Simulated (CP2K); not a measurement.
**AM1 run of B3H3O3 (SMILES B1OBOBO1)**

Aim: the energy change on altering one bond length of B3H3O3 at AM1, from 2 runs. 

Program for the calculation: CP2K 2026.2.

4 further runs of the same task are left out: 3 that didn't finish, 1 set aside as unsound or not needed.

## (1) The system as given

B3H3O3 has 9 atoms, charge 0, and is taken as a singlet. SMILES: `B1OBOBO1`. The coordinates come from a PBE0-D4/def2-TZVP relaxation. This is one conformer, not always the lowest.

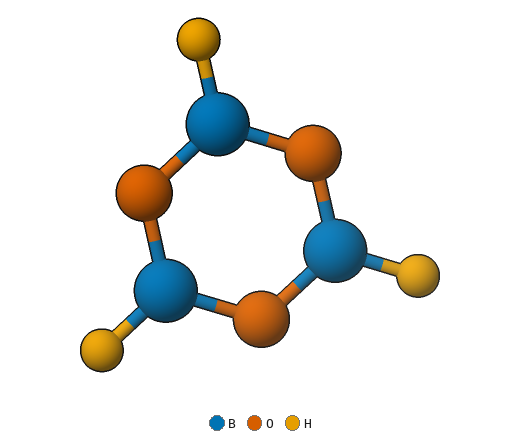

The structure, seen from a chosen angle (boron blue, oxygen orange, hydrogen amber).

## (2) The energy at AM1

job.inp

```
&global
 project_name job
 run_type ENERGY
 print_level MEDIUM
&end global
&force_eval
 method QS
 &dft
  # Quickstep
  &qs
   method AM1
   eps_default 1.0E-10
   &se
    &coulomb
     cutoff [angstrom] 50
     rc_range [angstrom] 0
    &end coulomb
    &exchange
     cutoff [angstrom] 50
     rc_range [angstrom] 0
    &end exchange
   &end se
  &end qs
  # cluster boundary conditions
  &poisson
   periodic NONE
   poisson_solver ANALYTIC
  &end poisson
  &scf
   scf_guess ATOMIC
   eps_scf 1.0E-07
   max_scf 150
   &diagonalization
    algorithm STANDARD
   &end diagonalization
   &mixing
    method DIRECT_P_MIXING
    alpha 0.4
   &end mixing
  &end scf
  # extra output
  &print
   &moments
    periodic F
    reference COM
    max_moment 1
   &end moments
   &mo ON
    energies T
    occupation_numbers T
    ndigits 6
    &each
     qs_scf 0
    &end each
    add_last NUMERIC
   &end mo
   &hirshfeld OFF
   &end hirshfeld
  &end print
 &end dft
 # atoms, cell and kinds
 &subsys
  # vacuum box
  &cell
   abc 19.7 20.2 18
   periodic NONE
  &end cell
  &coord
   B     10.585650    10.323900     8.386550
   O      9.896850     9.154600     8.186450
   B      8.597150     9.035400     8.608950
   O      7.986650    10.092700     9.234450
   B      8.669250    11.265000     9.438150
   O      9.968650    11.377000     9.012850
   H     11.713350    10.424300     8.018650
   H      8.002150     8.019400     8.433750
   H      8.136750    12.180600     9.981350
  &end coord
 &end subsys
&end force_eval
```

Launch:

```sh
OMP_NUM_THREADS=1 cp2k.psmp job.inp > job.out
```

Log:

```text
CP2K| version string:                                       CP2K version 2026.2
[...]
 GLOBAL| Method name                                                        CP2K
[...]
 GLOBAL| Run type                                                         ENERGY
[...]
                             - Atoms:                                          9
[...]
                             - Spherical basis functions:                     27
[...]
 Number of electrons:                                                         30
[...]
     1 P_Mix/Diag. 0.40E+00    0.0     0.77422497       -36.4199002090 -3.64E+01
[...]
    18 DIIS/Diag.  0.21E-07    0.0     0.00000002       -44.7678873205 -2.27E-13
  *** SCF run converged in    18 steps ***
  Core-core repulsion energy [eV]:                           2371.72575300357312
  Core Hamiltonian energy [eV]:                             -1987.19819951128579
  Two-electron integral energy [eV]:                        -3205.44743963555993
  Electronic energy [eV]:                                   -3589.92191932906644
  Total energy [eV]:                                        -1218.19616632549264
  Atomic reference energy [eV]:                              1205.81939801668545
  Heat of formation [kcal/mol]:                              -285.41508020296203
[...]
 SE_DIPOLE| Moment [Debye]          0.00044713       0.00042644       0.00031605
 SE_DIPOLE| Derivative [a.u.]       0.00000000       0.00000000       0.00000000
 ENERGY| Total FORCE_EVAL ( QS ) energy [hartree]            -44.767887320511306
[...]
```

Run time: 1.3 s. Hardware: 1 thread of Intel Xeon at 2.70GHz, shared host; peak memory 0.28 GiB.

## (3) The distorted shape

job.inp

```
&global
 project_name job
 run_type ENERGY
 print_level MEDIUM
&end global
&force_eval
 method QUICKSTEP
 &dft
  &qs
   method AM1
   eps_default 1.0E-10
   &se
    &coulomb
     cutoff [angstrom] 50
     rc_range [angstrom] 0
    &end coulomb
    &exchange
     cutoff [angstrom] 50
     rc_range [angstrom] 0
    &end exchange
   &end se
  &end qs
  &poisson
   periodic NONE
   poisson_solver ANALYTIC
  &end poisson
  &scf
   scf_guess ATOMIC
   eps_scf 1.0E-07
   max_scf 150
   &diagonalization
    algorithm STANDARD
   &end diagonalization
   &mixing
    method DIRECT_P_MIXING
    alpha 0.4
   &end mixing
  &end scf
  &print
   &moments
    periodic F
    reference COM
    max_moment 1
   &end moments
   &mo ON
    energies T
    occupation_numbers T
    ndigits 6
    &each
     qs_scf 0
    &end each
    add_last NUMERIC
   &end mo
   &hirshfeld OFF
   &end hirshfeld
  &end print
 &end dft
 &subsys
  &cell
   abc 19.8 20.6 18.2
   periodic NONE
  &end cell
  &coord
   B     10.693718    10.295012     8.350758
   O     10.004918     9.125712     8.150657
   B      8.705218     9.006513     8.573157
   O      8.094718    10.063813     9.198658
   B      8.777318    11.236112     9.402357
   O     10.076718    11.348113     8.977057
   H     11.821418    10.395412     7.982858
   H      8.110218     7.990513     8.397958
   H      7.978582    12.609488    10.217142
  &end coord
 &end subsys
&end force_eval
```

Launch:

```sh
OMP_NUM_THREADS=1 cp2k.psmp job.inp > job.out
```

Log:

```text
CP2K| version string:                                       CP2K version 2026.2
[...]
 GLOBAL| Method name                                                        CP2K
[...]
 GLOBAL| Run type                                                         ENERGY
[...]
                             - Atoms:                                          9
[...]
                             - Spherical basis functions:                     27
[...]
 Number of electrons:                                                         30
[...]
     1 P_Mix/Diag. 0.40E+00    0.0     0.77270339       -36.4970510676 -3.65E+01
[...]
    16 DIIS/Diag.  0.51E-07    0.0     0.00000004       -44.6588982018 -7.60E-13
  *** SCF run converged in    16 steps ***
  Core-core repulsion energy [eV]:                           2346.50327339172509
  Core Hamiltonian energy [eV]:                             -1984.07463050344631
  Two-electron integral energy [eV]:                        -3155.31812893576080
  Electronic energy [eV]:                                   -3561.73369497132671
  Total energy [eV]:                                        -1215.23042157960163
  Atomic reference energy [eV]:                              1205.81939801668545
  Heat of formation [kcal/mol]:                              -217.02337621447586
[...]
 SE_DIPOLE| Moment [Debye]          0.24897998      -0.42694630      -0.25323440
 SE_DIPOLE| Derivative [a.u.]       0.00000000       0.00000000       0.00000000
 ENERGY| Total FORCE_EVAL ( QS ) energy [hartree]            -44.658898201783465
[...]
```

Run time: 1.6 s. Hardware: 1 thread of Intel Xeon at 2.70GHz, shared host; peak memory 0.28 GiB.

## (4) Summary of results

Level: AM1.

| quantity | value |
| --- | --- |
| first shape: total energy | -44.76789 Eh |
| first shape: dipole moment | 0.00 D |
| first shape: HOMO energy | -12.35 eV |
| first shape: heat of formation | -285.4 kcal/mol |
| distorted shape: total energy | -44.65890 Eh |
| distorted shape: dipole moment | 0.56 D |
| distorted shape: HOMO energy | -10.78 eV |
| distorted shape: heat of formation | -217.0 kcal/mol |
| energy change with the B5–H9 bond stretched from 1.190 to 1.786 Å | 2.966 eV |

With the B5–H9 bond stretched from 1.190 to 1.786 Å the energy rises by 2.97 eV (286 kJ/mol). The first shape isn't relaxed at this level, so the change isn't measured from a minimum.
